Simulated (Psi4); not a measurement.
# C2HClF2 (SMILES FC(F)=CCl) at HSE06/6-31G(d) (spherical functions)

Aim: the vertical singlet–triplet gap of C2HClF2 at HSE06/6-31G* (spherical functions), from 2 runs. 

The results are computed with Psi4 1.11.

2 further runs of the same task are left out: 2 set aside as unsound or not needed.

**1. The system as given**

C2HClF2: 6 atoms, total charge 0, spin state singlet. SMILES: `FC(F)=CCl`. The shape is that of a PBE0-D4/def2-TZVP optimisation.

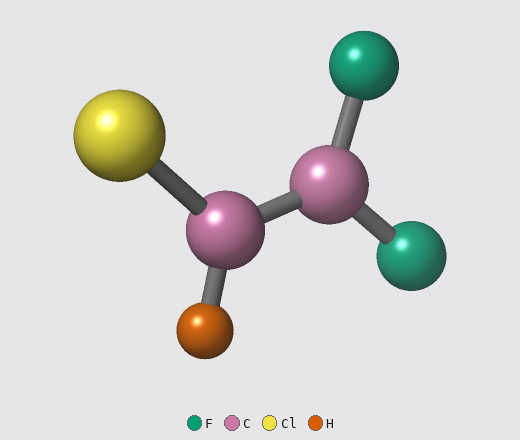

The structure, seen from a chosen angle (fluorine teal, carbon pink, chlorine yellow, hydrogen orange).

**2. Energy and forces at HSE06/6-31G(d) (spherical functions)**

job.inp reads:

```
memory 1600 mb

molecule {
  0 1
  F
  C 1 r2
  F 2 r3 1 a3
  C 2 r4 3 a4 1 d4
  Cl 4 r5 2 a5 3 d5
  H 4 r6 2 a6 3 d6

  r2 = 1.311824
  r3 = 1.305237
  a3 = 111.06578
  r4 = 1.320627
  a4 = 125.79167
  d4 = 179.99934
  r5 = 1.706194
  a5 = 122.32738
  d5 = 2e-05
  r6 = 1.078919
  a6 = 120.12414
  d6 = 179.9992
  symmetry c1
  no_reorient
  no_com
}

set {
  basis                6-31G*
  reference            rks
  puream               true
  e_convergence        1e-09
  d_convergence        1e-08
  scf_type             pk
  dft_radial_points    99
  dft_spherical_points 590
}

energy_value, wavefunction = gradient("hse06", return_wfn=True)
oeprop(wavefunction, "LOWDIN_CHARGES", "DIPOLE", "MAYER_INDICES")
print_variables()
```

Started as:

```bash
$ psi4 job.inp job.out -n 1
```

job.out:

```text
[...]
  Running in c1 symmetry.
[...]
  Nuclear repulsion =  213.574865503315152
[...]
  Multiplicity = 1
[...]
  Nalpha       = 24
  Nbeta        = 24
[...]
    Number of basis functions: 76
[...]
   @RKS iter   1:  -736.14349168928163    2.00763e-03   6.09017e-03 ADIIS/DIIS
[...]
   @RKS iter  12:  -736.24488279640730    3.78577e-11   2.95829e-09 DIIS
[...]
    Orbital Energies [Eh]
    ---------------------
    Doubly Occupied:
       1A   -101.706772     2A    -24.822209     3A    -24.820793
       4A    -10.402866     5A    -10.281405     6A     -9.530796
       7A     -7.264669     8A     -7.254320     9A     -7.254118
      10A     -1.324653    11A     -1.262323    12A     -0.903034
      13A     -0.774847    14A     -0.651253    15A     -0.597983
      16A     -0.543979    17A     -0.541601    18A     -0.466268
      19A     -0.458705    20A     -0.449034    21A     -0.429884
      22A     -0.371624    23A     -0.323155    24A     -0.249538
[...]
  @RKS Final Energy:  -736.24488279640730
   => Energetics <=
    Nuclear Repulsion Energy =            213.5748655033151522
    One-Electron Energy =               -1441.2041562824433640
    Two-Electron Energy =                 537.5717409498696497
    DFT Exchange-Correlation Energy =     -46.1873329671487127
    Empirical Dispersion Energy =           0.0000000000000000
    VV10 Nonlocal Energy =                  0.0000000000000000
    Total Energy =                       -736.2448827964072962
[...]
  -Total Gradient:
     Atom            X                  Y                   Z
    ------   -----------------  -----------------  -----------------
       1       -0.000000695773    -0.001272315651     0.004993690354
       2        0.000001072959     0.002279004208     0.002914553455
       3        0.000000036999     0.005358931623    -0.003536597037
       4       -0.000000894588    -0.004408203780     0.001201529399
       5       -0.000000106901    -0.000336028052    -0.005800981965
       6        0.000000585423    -0.001625578173     0.000221492388
[...]
 Multipole Moments:
 ------------------------------------------------------------------------------------
     Multipole            Electronic (a.u.)      Nuclear  (a.u.)        Total (a.u.)
 ------------------------------------------------------------------------------------
 L = 1.  Multiply by 2.5417464519 to convert [e a0] to [Debye]
 Dipole X            :          0.0000033            0.0000065            0.0000098
 Dipole Y            :         -2.4193799            2.6705527            0.2511727
 Dipole Z            :         -0.5981561            0.2748136           -0.3233425
 Magnitude           :                                                    0.4094363
[...]
```

It took 36 s on 1 thread of Intel Xeon Platinum 8375C at 2.90GHz (Ice Lake), shared host; peak memory 0.93 GiB.

**3. The triplet at the same level**

job.json reads:

```json
{
 "schema_name": "qcschema_input",
 "schema_version": 1,
 "molecule": {
  "schema_name": "qcschema_molecule",
  "schema_version": 2,
  "symbols": ["F", "C", "F", "C", "Cl", "H"],
  "geometry": [1.70266214, -1.53139626, 2.53608805, 0.5057852, -1.06240403, 0.41643895, 0.36379118, -3.08520467, -0.98781654, -0.4126406, 1.18442364, -0.1635558, -1.96344434, 1.75069897, -2.93304392, -0.19615357, 2.74388233, 1.13188926],
  "molecular_charge": 0,
  "molecular_multiplicity": 3,
  "fix_symmetry": "c1",
  "fix_com": true,
  "fix_orientation": true
 },
 "driver": "gradient",
 "model": {
  "method": "hse06",
  "basis": "6-31G*"
 },
 "keywords": {
  "reference": "uks",
  "puream": true,
  "e_convergence": 1e-09,
  "d_convergence": 1e-08,
  "scf_type": "pk",
  "dft_radial_points": 99,
  "dft_spherical_points": 590,
  "maxiter": 100,
  "scf_properties": ["MULLIKEN_CHARGES", "LOWDIN_CHARGES", "DIPOLE"]
 }
}
```

Started as:

```bash
$ psi4 --qcschema job.json -n 1 --memory 1600MB
```

stdout:

```text
[...]
  Running in c1 symmetry.
[...]
  Nuclear repulsion =  213.574873855641926
[...]
  Multiplicity = 3
[...]
  Nalpha       = 25
  Nbeta        = 23
[...]
    Number of basis functions: 76
[...]
   @UKS iter   1:  -735.92912904158106    2.16371e-01   6.76068e-03 ADIIS/DIIS
[...]
   @UKS iter  14:  -736.07900217761005    6.25278e-12   8.72401e-09 DIIS
[...]
   @S^2 Observed:                2.007632024E+00
[...]
    Orbital Energies [Eh]
    ---------------------
    Alpha Occupied:
       1A   -101.729668     2A    -24.802955     3A    -24.800240
       4A    -10.347773     5A    -10.291585     6A     -9.552296
       7A     -7.285011     8A     -7.278583     9A     -7.275094
      10A     -1.304630    11A     -1.243154    12A     -0.924342
      13A     -0.793643    14A     -0.641373    15A     -0.582744
      16A     -0.547765    17A     -0.546360    18A     -0.471277
      19A     -0.452473    20A     -0.441680    21A     -0.416123
      22A     -0.406795    23A     -0.338296    24A     -0.295059
      25A     -0.084400
    Alpha Virtual:
[...]
  @UKS Final Energy:  -736.07900217761005
   => Energetics <=
    Nuclear Repulsion Energy =            213.5748738556419255
    One-Electron Energy =               -1441.1990833728980306
    Two-Electron Energy =                 537.7803351075114051
    DFT Exchange-Correlation Energy =     -46.2351277678653716
    Empirical Dispersion Energy =           0.0000000000000000
    VV10 Nonlocal Energy =                  0.0000000000000000
    Total Energy =                       -736.0790021776100502
[...]
 Multipole Moments:
 ------------------------------------------------------------------------------------
     Multipole            Electronic (a.u.)      Nuclear  (a.u.)        Total (a.u.)
 ------------------------------------------------------------------------------------
 L = 1.  Multiply by 2.5417464519 to convert [e a0] to [Debye]
 Dipole X            :         14.3492137          -14.4177599           -0.0685461
 Dipole Y            :          8.7912310           -8.3115259            0.4797051
 Dipole Z            :         33.4078828          -33.2781149            0.1297680
 Magnitude           :                                                    0.5016525
[...]
  Mulliken Charges: (a.u.)
   Center  Symbol    Alpha    Beta     Spin     Total
       1     F     4.66840  4.59967  0.06873 -0.26807
       2     C     3.12652  2.26480  0.86172  0.60868
       3     F     4.66365  4.59297  0.07068 -0.25662
       4     C     3.68246  2.73552  0.94695 -0.41798
       5    CL     8.51032  8.39992  0.11041  0.08976
       6     H     0.34864  0.40713 -0.05849  0.24423
   Total alpha = 25.00000, Total beta = 23.00000, Total charge = -0.00000
  Lowdin Charges: (a.u.)
   Center  Symbol    Alpha    Beta     Spin     Total
[...]
  -Total Gradient:
     Atom            X                  Y                   Z
    ------   -----------------  -----------------  -----------------
       1       -0.008228962716    -0.009141639769    -0.021427571617
       2       -0.070578738185     0.179710464718    -0.040668886121
       3        0.006751698057     0.016482538632     0.022566500531
       4        0.077169694089    -0.189359717567     0.048416989836
       5       -0.006811649427     0.004581396475    -0.011000827653
       6        0.001699673915    -0.002272822788     0.002117323901
[...]
```

The result, in JSON:

```text
{
 "driver": "gradient",
 "model": {
  "method": "hse06",
  "basis": "6-31G*"
 },
 "success": true,
 "return_result": [-0.008228962715961963, -0.0091416397691855, -0.021427571616924768, -0.07057873818459509, 0.17971046471764718, -0.04066888612050291, 0.0067516980565101685, 0.01648253863239202, 0.022566500531299077, 0.07716969408893717, -0.18935971756691336, 0.048416989836158185, -0.006811649426994235, 0.004581396474632682, -0.011000827652571016, 0.0016996739146618034, -0.0022728227877273355, 0.002117323901066989],
 "properties": {
  "calcinfo_nbasis": 76,
  "calcinfo_nmo": 76,
  "calcinfo_nalpha": 25,
  "calcinfo_nbeta": 23,
  "calcinfo_natom": 6,
  "nuclear_repulsion_energy": 213.57487385564193,
  "return_energy": -736.07900217761,
  "return_gradient": [-0.008228962715961963, -0.0091416397691855, -0.021427571616924768, -0.07057873818459509, 0.17971046471764718, -0.04066888612050291, 0.0067516980565101685, 0.01648253863239202, 0.022566500531299077, 0.07716969408893717, -0.18935971756691336, 0.048416989836158185, -0.006811649426994235, 0.004581396474632682, -0.011000827652571016, 0.0016996739146618034, -0.0022728227877273355, 0.002117323901066989],
  "scf_one_electron_energy": -1441.199083372898,
  "scf_two_electron_energy": 537.7803351075114,
  "scf_xc_energy": -46.23512776786537,
  "scf_dipole_moment": [-0.06854612763013002, 0.4797050719023037, 0.12976795801658625],
  "scf_total_energy": -736.07900217761,
  "scf_total_gradient": [-0.008228962715961963, -0.0091416397691855, -0.021427571616924768, -0.07057873818459509, 0.17971046471764718, -0.04066888612050291, 0.0067516980565101685, 0.01648253863239202, 0.022566500531299077, 0.07716969408893717, -0.18935971756691336, 0.048416989836158185, -0.006811649426994235, 0.004581396474632682, -0.011000827652571016, 0.0016996739146618034, -0.0022728227877273355, 0.002117323901066989],
  "scf_iterations": 14
 }
}
```

Wall time 50 s (1 thread of Intel Xeon Platinum 8375C at 2.90GHz (Ice Lake), shared host); peak memory 0.93 GiB.

**4. Results**

Level: HSE06/6-31G* (spherical functions).

| quantity | value |
| --- | --- |
| singlet: total energy | -736.24488 Eh |
| singlet: dipole moment | 1.04 D |
| singlet: HOMO energy | -6.79 eV |
| singlet: LUMO energy | 0.21 eV |
| singlet: HOMO–LUMO gap | 7.00 eV |
| singlet: largest force on an atom | 0.330 eV/Å |
| triplet: total energy | -736.07900 Eh |
| triplet: dipole moment | 1.28 D |
| triplet: HOMO energy (highest over α and β) | -2.30 eV |
| triplet: ⟨S²⟩ | 2.008 |
| triplet: largest force on an atom | 10.806 eV/Å |
| vertical energy of the triplet above the singlet | 4.514 eV |

**Reading.** At this shape the triplet lies 4.51 eV (436 kJ/mol) above the singlet. The largest force (singlet) is 0.33 eV/Å: the shape isn't a stationary point for this species at this level.
